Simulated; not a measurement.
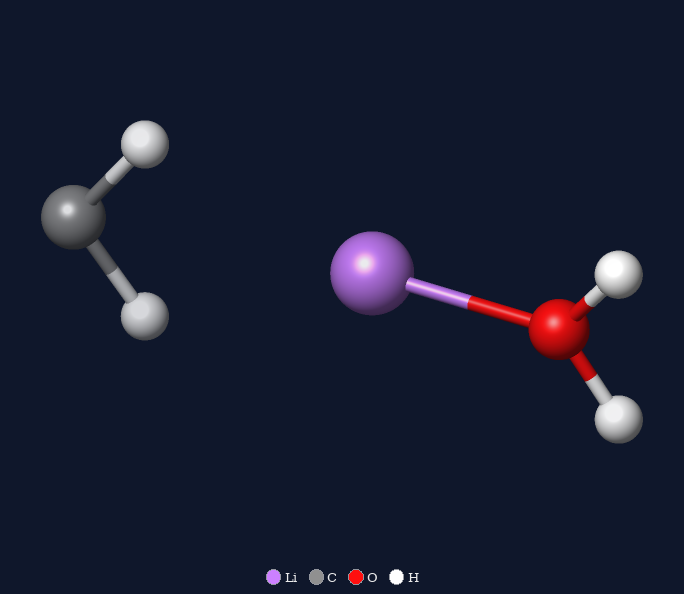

Every bond is drawn as one stick, whatever its order.

Charge +1, singlet. The computed structure is the end point of a PBE0-D4/def2-TZVP optimisation. No frequency run is at hand to confirm it as a minimum.

What does the picture show?

The species is CH₄LiO⁺. Judged by distances it falls into 2 fragments: H2LiO, CH2. Coordination: 1 C bent; 1 O trigonal planar.

The PBE0-D4/def2-TZVP run behind this (7 atoms in its input) took 7 s of wall time on 2 threads of Arm Neoverse V2. The host was shared, so the time is rough. The program was a development build.
